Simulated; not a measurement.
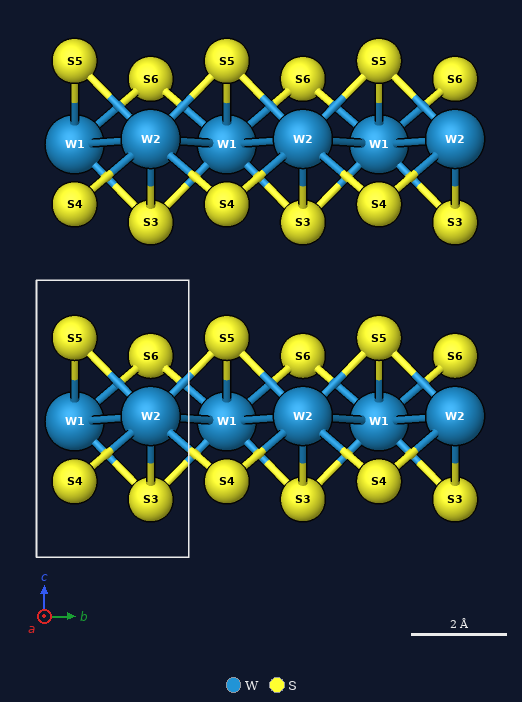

**Figure 1.** The input geometry of run A (ball-and-stick view of the cell of the calculation, repeated 1 × 3 × 2, along the a axis; atoms are numbered from 1 in the order of the input). Near neighbours in the crystal (not all of them lie inside the picture): W has 6 S at 2.38 to 2.51 Å and 2 W at 2.78 Å; S has 3 W at 2.38 to 2.51 Å.

# What a change does: single-point calculation on WS2

System: WS2 (6 atoms in the cell).
Method of run A: DFT PBE+D3(BJ), scalar-relativistic, plane waves, PAW, spin-polarised.

The structure was made by a generator, so it may or may not be a known phase. Text and figures count atoms from 1; the logs count them from 0 in places.

Input, run A:
```yaml
crystal:
  lattice:
    - [5.6883098187, 0.0, 0.0]
    - [0.0, 3.2163842249, 0.0]
    - [-0.0419968853, 0.0, 5.854336133]
  atoms:
    - { symbol: W, position: [0.3003194663, 0.25, 0.4904205212] }
    - { symbol: W, position: [0.6996805337, 0.75, 0.5095794788] }
    - { symbol: S, position: [0.4066207768, 0.75, 0.2086367419] }
    - { symbol: S, position: [0.9177438747, 0.25, 0.2736501828] }
    - { symbol: S, position: [0.5933792232, 0.25, 0.7913632581] }
    - { symbol: S, position: [0.0822561253, 0.75, 0.7263498172] }
basis:
  ecutwfc: 420
kpoints:
  mp_grid: { grid: [4, 6, 4] }
hamiltonian:
  xc: pbe
  dispersion: d3bj
scf:
  occupations: { method: gaussian, width: 0.1 }
  lower_state_search: "off"
output:
  forces: true
  stress: true
  eigenvalues: true
  populations: true
magnetization:
  spin_polarized: true
```

Command:
```bash
dft run input.yaml --threads 1 --pin off --max-ram 2048MiB --backend cpu --events-out ev --progress --plain --runs-dir out
```

Hardware: 1 thread of Arm Neoverse V2, 128 GiB of memory available, shared host.

Output, shortened to warnings, some set-up lines, iterations and results (run A):
```
Basis set: ecut = 420 eV, 2115 PW (Γ), exchange–correlation on 80×48×80 points (8 copies of the dense FFT grid, shifted against one another)
Symmetry: 4 space group operations
k-points: 40 of 96
Initial density: superposition of atomic densities (chi_scale 0.1, normalization cell, long waves kept (reshape's long-wave potential 0.02 eV rms))
[...]
SCF iter   1: F=—  HF=-24384.979388 eV  |F-HF|=—  |Δ(HF+E_count)|=         —  Δρ=2.17e-2 (↑2.17e-2 ↓2.17e-2)  dr2=2.91e0  dr2_m=0.00e0  M=0.000 μB ∫|m|=0.000 μB  β_m=0.30  …
SCF iter   2: F=—  HF=-24384.657626 eV  |F-HF|=—  |Δ(HF+E_count)|=   3.22e-1  Δρ=1.64e-2 (↑1.64e-2 ↓1.64e-2)  dr2=1.95e0  dr2_m=0.00e0  M=0.000 μB ∫|m|=0.000 μB  β_m=0.65  …
SCF iter   3: F=—  HF=-24381.890495 eV  |F-HF|=—  |Δ(HF+E_count)|=    2.77e0  Δρ=2.59e-2 (↑2.59e-2 ↓2.21e-2)  dr2=1.98e-1  dr2_m=4.88e-1  M=2.936 μB ∫|m|=2.936 μB  …
SCF iter   4: F=—  HF=-24383.868319 eV  |F-HF|=—  |Δ(HF+E_count)|=         —  Δρ=1.89e-2 (↑1.89e-2 ↓1.79e-2)  dr2=2.23e-1  dr2_m=3.04e-1  M=0.506 μB ∫|m|=0.592 μB  β_m=0.65  …
SCF iter   5: F=—  HF=-24384.097518 eV  |F-HF|=—  |Δ(HF+E_count)|=   2.29e-1  Δρ=1.01e-2 (↑7.76e-3 ↓1.01e-2)  dr2=1.00e-1  dr2_m=7.31e-2  M=0.232 μB ∫|m|=0.305 μB  β_m=0.77  …
SCF iter   6: F=—  HF=-24384.163153 eV  |F-HF|=—  |Δ(HF+E_count)|=   6.56e-2  Δρ=4.77e-3 (↑4.77e-3 ↓3.55e-3)  dr2=5.66e-2  dr2_m=1.12e-2  M=0.088 μB ∫|m|=0.139 μB  β_m=0.79  …
SCF iter   7: F=—  HF=-24384.168815 eV  |F-HF|=—  |Δ(HF+E_count)|=   5.66e-3  Δρ=5.04e-4 (↑5.04e-4 ↓5.00e-4)  dr2=4.75e-4  dr2_m=1.92e-4  M=0.005 μB ∫|m|=0.025 μB  β_m=0.90  …
SCF iter   8: F=—  HF=-24384.169582 eV  |F-HF|=—  |Δ(HF+E_count)|=         —  Δρ=9.55e-5 (↑9.55e-5 ↓9.55e-5)  dr2=9.05e-5  dr2_m=0.00e0  M=0.000 μB ∫|m|=0.000 μB  β_m=0.90  …
SCF iter   9: F=—  HF=-24384.169633 eV  |F-HF|=—  |Δ(HF+E_count)|=   5.10e-5  Δρ=6.81e-5 (↑6.81e-5 ↓6.81e-5)  dr2=3.59e-5  dr2_m=0.00e0  M=0.000 μB ∫|m|=0.000 μB  β_m=0.94  …
SCF iter  10: F=—  HF=-24384.169649 eV  |F-HF|=—  |Δ(HF+E_count)|=   1.54e-5  Δρ=5.18e-5 (↑5.18e-5 ↓5.18e-5)  dr2=3.69e-5  dr2_m=0.00e0  M=0.000 μB ∫|m|=0.000 μB  β_m=0.82  …
SCF iter  11: F=—  HF=-24384.169649 eV  |F-HF|=—  |Δ(HF+E_count)|=   8.58e-7  Δρ=5.78e-6 (↑5.78e-6 ↓5.78e-6)  dr2=2.60e-7  dr2_m=0.00e0  M=0.000 μB ∫|m|=0.000 μB  β_m=0.82  …
SCF iter  12: F=-24384.169650 eV  HF=-24384.169650 eV  |F-HF|=9.92e-9  |Δ(HF+E_count)|=   1.25e-7  Δρ=2.06e-6 (↑2.06e-6 ↓2.06e-6)  dr2=2.23e-8  dr2_m=0.00e0  M=0.000 μB …
SCF 1 converged in 12 iterations: F = -24384.169650 eV  dr2 = 2.23e-8
SCF converged after 12 iterations
Magnetization: 0.0000 μB (26.0000 up, 26.0000 down)
Absolute magnetization: 0.0000 μB (∫|ρ↑−ρ↓|)
Spin contamination: 0.0000 ħ² per cell (⟨S²⟩ above its minimum at these occupations)
Per-site moments (μB) at R_I (Å): [(0.0, 0.9837699601821103), (0.0, 0.9837699601821103), (0.0, 0.9837699601821103), (0.0, 1.0152296052599312), (0.0, 0.9837699601821103), (0.0, 1.0152296052599312)]
Free energy (F): -24384.169650 eV
Harris-Foulkes:  -24384.169650 eV  (|F-HF|=9.92e-9)
Internal energy: -24384.160578 eV  (E = F + TS)
E sigma→0 (E₀):  -24384.165114 eV
Entropy (-TS):   -0.009072 eV (-1.512 meV/atom)
Fermi energy:    11.283368 eV
--- Per-component energies (eV) ---
  E_band       = -375.960876
  E_kinetic    = 1332.497332
  E_local      = -3343.413930  (includes V_loc(G=0)·N_el)
  E_nonlocal   = 115.116370
  E_hartree    = 1309.814772
  E_xc         = -923.963701
  E_vxc        = -829.630957  (∫ρ·V_xc dr)
  E_paw        = -19526.298293  (= ΣΔE_a)
  E_vpaw       = -270.160587  (= ΣTr[D̂ρ^β])
  E_aug_tail   = -0.000113  (compensation charges beyond the density's cutoff)
  E_ewald      = -3345.355073
  E_disp       = -2.557942  (pairwise vdW)
  E_smearing   = -0.009072  (= −TS)
  E_closure    = 0.000000  (closes the sum)
  Σ components = -24384.169650   (vs F -24384.169650, Δ=0.00e0)
--- Forces (eV/Å), atoms counted from 1 ---
  atom   1  W      0.00401922    -0.00000000    -0.03291995
  atom   2  W     -0.00401922     0.00000000     0.03291995
  atom   3  S     -0.00587685    -0.00000000     0.01819397
  atom   4  S     -0.02755454     0.00000000     0.01624389
  atom   5  S      0.00587685     0.00000000    -0.01819397
  atom   6  S      0.02755454    -0.00000000    -0.01624389
  max |Σ_I F_I| component: 3.47e-18 eV/Å
--- Stress (GPa, compression-positive) ---
       -0.062764      -0.000000       0.188872
       -0.000000       0.163132      -0.000000
        0.188872      -0.000000      -0.363632
  P = ⅓ Tr σ = -0.0878 GPa (-0.878 kbar)
--- Löwdin populations: 6 sites ---
  site symbol       q [e]    m [muB]
     0      W     13.4797     0.0000
     1      W     13.4797     0.0000
     2      S      6.0834     0.0000
     3      S      6.2277     0.0000
     4      S      6.0834     0.0000
     5      S      6.2277     0.0000
  spilling = 0.008045 (of n_electrons = 52.000000)
```

The input of run B differs as follows (lines with − go, lines with + come):
```diff
-  populations: true
-magnetization:
-  spin_polarized: true
```

Predict how the results change.

The energy is the same within 0.01 meV per atom. The SCF takes 7 iterations against 12. On the same kind of shared host run B took about 0.4 times as long. The two runs start from different initial densities, which also moves the count.

Output, shortened to warnings, some set-up lines, iterations and results (run B):
```
Basis set: ecut = 420 eV, 2115 PW (Γ), exchange–correlation on 80×48×80 points (8 copies of the dense FFT grid, shifted against one another)
Symmetry: 4 space group operations
k-points: 40 of 96
Initial density: superposition of atomic densities (neutral atoms: chi_scale 0, normalization atom), corrected by the library's trained network
[...]
SCF iter   1: F=—  HF=-24384.168890 eV  |F-HF|=—  |Δ(HF+E_count)|=         —  Δρ=6.04e-3  dr2=2.57e-2  ethr=1.77e-3  ⟨swp⟩=5.8  Hψ=5792  notcnv=0
SCF iter   2: F=—  HF=-24384.168248 eV  |F-HF|=—  |Δ(HF+E_count)|=   6.42e-4  Δρ=3.40e-3  dr2=7.85e-3  ethr=4.95e-5  ⟨swp⟩=1.2  Hψ=1611  notcnv=0
SCF iter   3: F=—  HF=-24384.169539 eV  |F-HF|=—  |Δ(HF+E_count)|=   1.29e-3  Δρ=3.60e-4  dr2=2.16e-4  ethr=1.51e-5  ⟨swp⟩=2.4  Hψ=1859  notcnv=0
SCF iter   4: F=—  HF=-24384.169559 eV  |F-HF|=—  |Δ(HF+E_count)|=   2.08e-5  Δρ=1.16e-4  dr2=2.38e-5  ethr=4.15e-7  ⟨swp⟩=2.4  Hψ=1920  notcnv=0
SCF iter   5: F=—  HF=-24384.169649 eV  |F-HF|=—  |Δ(HF+E_count)|=   8.96e-5  Δρ=2.58e-5  dr2=1.35e-6  ethr=4.57e-8  ⟨swp⟩=2.0  Hψ=1739  notcnv=0
SCF iter   6: F=—  HF=-24384.169649 eV  |F-HF|=—  |Δ(HF+E_count)|=   5.57e-7  Δρ=7.86e-6  dr2=1.44e-7  ethr=2.60e-9  ⟨swp⟩=2.0  Hψ=1848  notcnv=0
SCF iter   7: F=-24384.169650 eV  HF=-24384.169650 eV  |F-HF|=3.91e-9  |Δ(HF+E_count)|=   7.75e-8  Δρ=2.67e-6  dr2=1.89e-8  ethr=1.92e-10  ⟨swp⟩=8.7  Hψ=5318  notcnv=0
SCF 1 converged in 7 iterations: F = -24384.169650 eV  dr2 = 1.89e-8
SCF converged after 7 iterations
Free energy (F): -24384.169650 eV
Harris-Foulkes:  -24384.169650 eV  (|F-HF|=3.91e-9)
Internal energy: -24384.160577 eV  (E = F + TS)
E sigma→0 (E₀):  -24384.165113 eV
Entropy (-TS):   -0.009072 eV (-1.512 meV/atom)
Fermi energy:    11.283393 eV
--- Per-component energies (eV) ---
  E_band       = -375.959518
  E_kinetic    = 1332.497087
  E_local      = -3343.411170  (includes V_loc(G=0)·N_el)
  E_nonlocal   = 115.116279
  E_hartree    = 1309.812251
  E_xc         = -923.963661
  E_vxc        = -829.630904  (∫ρ·V_xc dr)
  E_paw        = -19526.298235  (= ΣΔE_a)
  E_vpaw       = -270.160612  (= ΣTr[D̂ρ^β])
  E_aug_tail   = -0.000113  (compensation charges beyond the density's cutoff)
  E_ewald      = -3345.355073
  E_disp       = -2.557942  (pairwise vdW)
  E_smearing   = -0.009072  (= −TS)
  E_closure    = 0.000000  (closes the sum)
  Σ components = -24384.169650   (vs F -24384.169650, Δ=0.00e0)
--- Forces (eV/Å), atoms counted from 1 ---
  atom   1  W      0.00404499    -0.00000000    -0.03292393
  atom   2  W     -0.00404499     0.00000000     0.03292393
  atom   3  S     -0.00587605    -0.00000000     0.01819327
  atom   4  S     -0.02752948     0.00000000     0.01621370
  atom   5  S      0.00587605     0.00000000    -0.01819327
  atom   6  S      0.02752948    -0.00000000    -0.01621370
  max |Σ_I F_I| component: 3.47e-18 eV/Å
--- Stress (GPa, compression-positive) ---
       -0.062700      -0.000000       0.188750
       -0.000000       0.163296      -0.000000
        0.188750      -0.000000      -0.363589
  P = ⅓ Tr σ = -0.0877 GPa (-0.877 kbar)
```

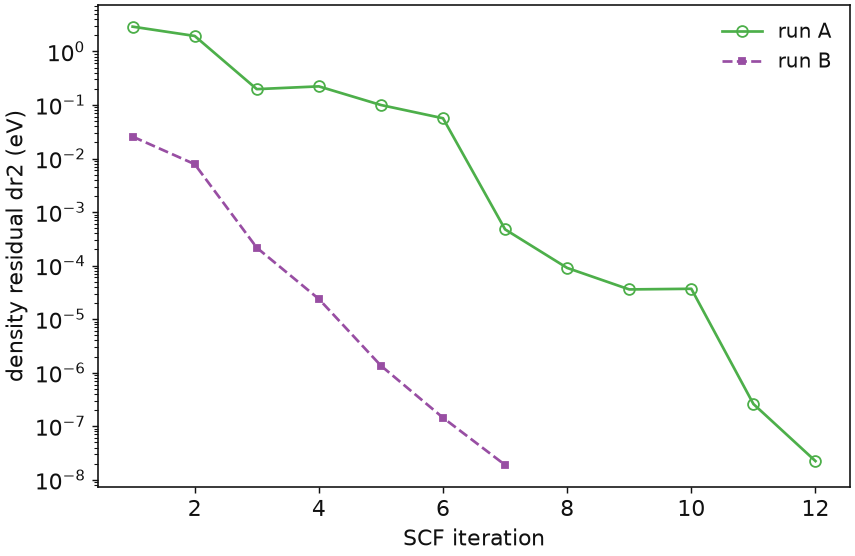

**Figure 2.** Convergence of the two runs: density residual dr2 against the SCF iteration. Run A takes 12 iterations in all, and run B takes 7.

The two runs side by side:

```csv
quantity,run A,run B
outcome,converged,converged
free energy per atom (eV),−4064.0283,−4064.0283
"energy per atom, smearing taken to zero (eV)",−4064.0275,−4064.0275
gap on the mesh (eV),0.00,0.00
net moment of the cell (μB),0.00,–
absolute moment of the cell (μB),0.00,–
pressure (GPa),−0.09,−0.09
largest force (eV/Å),0.033,0.033
SCF iterations,12,7
irreducible k-points,40,40
plane waves at Γ,2115,2115
wall time (shared host),15 s,5.7 s
```

For both runs: Spin–orbit coupling is left out, which matters for W. For run A: Warnings: spin is on but no starting moments are given; the state was not tested for a lower one.
